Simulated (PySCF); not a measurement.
# Si2H6 (disilane): levels of theory compared

We compute a comparison of 6 runs (B3LYP/aug-cc-pVDZ, BHLYP/aug-cc-pVDZ, BLYP/aug-cc-pVDZ, CAM-B3LYP/aug-cc-pVDZ, PBE/aug-cc-pVDZ, PBE0/aug-cc-pVDZ) of Si2H6 (disilane). The job is set up through a Python script.

The results are computed with PySCF 2.14.0.

3 further runs of the same task are left out: 3 set aside as unsound or not needed. Runs told in other sessions of the task aren't counted.

## (1) The structure to begin with

The species is Si2H6 (8 atoms), meant as a singlet with charge 0. As SMILES, `[SiH3][SiH3]`. The Si1–H5 distance was set to 1.934 Å, away from the relaxed value.

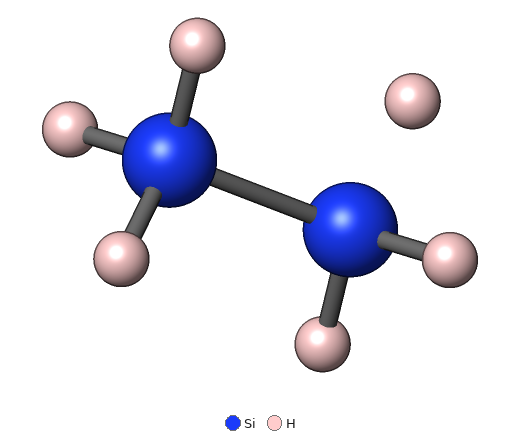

Viewed from a chosen angle; silicon blue, hydrogen pink.

## (2) The energy at B3LYP/aug-cc-pVDZ (run 1)

Contents of calc.py:

```python
from pyscf import gto, dft

mol = gto.Mole()
mol.atom = '''
Si    -0.080242     0.138019    -1.091003
Si     0.623758    -0.856581     0.904897
H      1.094158     0.596019    -1.881003
H     -0.852642    -0.836081    -1.908003
H     -1.208000     1.664100    -0.717900
H      1.399258     0.116419     1.720197
H      1.488358    -2.032681     0.617897
H     -0.550742    -1.311381     1.696497
'''
mol.spin = 0
mol.max_memory = 1860
mol.basis = 'aug-cc-pvdz'
mol.verbose = 3
mol.build()

mf = dft.RKS(mol)
mf.xc = 'b3lyp'
mf.grids.level = 5
mf.conv_tol = 1e-10
mf.kernel()
if not mf.converged:
    mf = mf.newton().run(mf.mo_coeff, mf.mo_occ)

e_final = mf.e_tot
print('E = %.10f Eh' % e_final)
```

Started as:

```sh
$ OMP_NUM_THREADS=1 python calc.py
```

Output:

```text
converged SCF energy = -582.580321780235
E = -582.5803217802 Eh
```

It took 18 s on 1 thread of Arm Neoverse V1, shared host; peak memory 0.56 GiB.

## (3) A single-point energy at BHLYP/aug-cc-pVDZ (run 2)

Contents of calc.py:

```python
from pyscf import gto, dft

system = gto.Mole()
system.atom = [
    ('Si', (-0.080242, 0.138019, -1.091003)),
    ('Si', (0.623758, -0.856581, 0.904897)),
    ('H', (1.094158, 0.596019, -1.881003)),
    ('H', (-0.852642, -0.836081, -1.908003)),
    ('H', (-1.208000, 1.664100, -0.717900)),
    ('H', (1.399258, 0.116419, 1.720197)),
    ('H', (1.488358, -2.032681, 0.617897)),
    ('H', (-0.550742, -1.311381, 1.696497)),
]
system.basis = 'aug-cc-pvdz'
system.charge = 0
system.max_memory = 1860
system.verbose = 3
system.build()

myscf = dft.RKS(system, xc='bhandhlyp')
myscf.conv_tol = 1e-10
myscf.grids.level = 5
myscf.kernel()
if not myscf.converged:
    myscf = myscf.newton().run(myscf.mo_coeff, myscf.mo_occ)

e_final = myscf.e_tot
print(f'total energy: {e_final:.8f} hartree')
```

Started as:

```sh
$ OMP_NUM_THREADS=1 python calc.py
```

Output:

```text
converged SCF energy = -582.525944920523
total energy: -582.52594492 hartree
```

Wall time 17 s (1 thread of Arm Neoverse V1, shared host); peak memory 0.56 GiB.

Run 3 isn't shown in full; the table further down has it.

## (4) The energy at CAM-B3LYP/aug-cc-pVDZ (run 4)

Contents of input.py:

```python
from pyscf import gto, dft

molecule = gto.Mole()
molecule.atom = '''
Si    -0.151635     0.260818    -2.061697
Si     1.178732    -1.618703     1.710008
H      2.067659     1.126313    -3.554581
H     -1.611260    -1.579964    -3.605603
H     -2.282789     3.144693    -1.356634
H      2.644214     0.220000     3.250701
H      2.812589    -3.841210     1.167656
H     -1.040752    -2.478151     3.205915
'''
molecule.max_memory = 1860
molecule.unit = 'bohr'
molecule.spin = 0
molecule.basis = 'aug-cc-pvdz'
molecule.verbose = 3
molecule.build()

mf = dft.RKS(molecule)
mf.xc = 'cam-b3lyp'
mf.grids.level = 5
mf.conv_tol = 1e-10
mf.kernel()
if not mf.converged:
    mf = mf.newton().run(mf.mo_coeff, mf.mo_occ)

e_tot = mf.e_tot
print('E = %.10f Eh' % e_tot)
```

Started as:

```sh
$ OMP_NUM_THREADS=1 python input.py
```

Output:

```text
converged SCF energy = -582.53266960764
E = -582.5326696076 Eh
```

Wall time 28 s (1 thread of Arm Neoverse V1, shared host); peak memory 0.56 GiB.

Run 5 isn't shown in full; the table further down has it.

## (5) A single-point energy at PBE0/aug-cc-pVDZ (run 6)

Contents of input.py:

```python
from pyscf import gto, dft

mol = gto.Mole()
mol.atom = '''
Si    -0.080242     0.138019    -1.091003
Si     0.623758    -0.856581     0.904897
H      1.094158     0.596019    -1.881003
H     -0.852642    -0.836081    -1.908003
H     -1.208000     1.664100    -0.717900
H      1.399258     0.116419     1.720197
H      1.488358    -2.032681     0.617897
H     -0.550742    -1.311381     1.696497
'''
mol.spin = 0
mol.max_memory = 1860
mol.charge = 0
mol.verbose = 3
mol.basis = 'aug-cc-pvdz'
mol.build()

mf = dft.RKS(mol)
mf.xc = 'pbe0'
mf.conv_tol = 1e-10
mf.grids.level = 5
mf.kernel()
if not mf.converged:
    mf = mf.newton().run(mf.mo_coeff, mf.mo_occ)

e_tot = mf.e_tot
print('Final energy', e_tot)
```

Started as:

```sh
$ OMP_NUM_THREADS=1 python input.py
```

Output:

```text
converged SCF energy = -582.281333477729
Final energy -582.2813334777288
```

Run time: 17 s. Hardware: 1 thread of Arm Neoverse V1, shared host; peak memory 0.56 GiB.

## (6) Overview of the runs

```csv
run,level,energy (Eh),dipole moment (D),HOMO energy (eV),LUMO energy (eV),wall time
1,B3LYP/aug-cc-pVDZ,-582.580322,0.72,-8.12,-1.13,18 s
2,BHLYP/aug-cc-pVDZ,-582.525945,0.76,-9.30,-0.18,17 s
3,BLYP/aug-cc-pVDZ,-582.507155,0.70,-7.10,-1.61,18 s
4,CAM-B3LYP/aug-cc-pVDZ,-582.532670,0.73,-9.58,-0.05,28 s
5,PBE/aug-cc-pVDZ,-582.216542,0.65,-7.22,-1.71,18 s
6,PBE0/aug-cc-pVDZ,-582.281333,0.68,-8.31,-0.91,17 s
```

## (7) What came out

| quantity | value |
| --- | --- |
| run 6: total energy | -582.28133 Eh |
| run 6: dipole moment | 0.68 D |
| run 6: HOMO energy | -8.31 eV |
| run 6: LUMO energy | -0.91 eV |
| run 6: HOMO–LUMO gap | 7.40 eV |

**Reading.** The dipole moment (its size) runs from 0.65 D (PBE/aug-cc-pVDZ) to 0.76 D (BHLYP/aug-cc-pVDZ). The HOMO–LUMO gap runs from 5.48 eV (BLYP/aug-cc-pVDZ) to 9.53 eV (CAM-B3LYP/aug-cc-pVDZ). Totals of different functionals can't be ranked against each other. All runs together took 2 min, the longest 28 s.
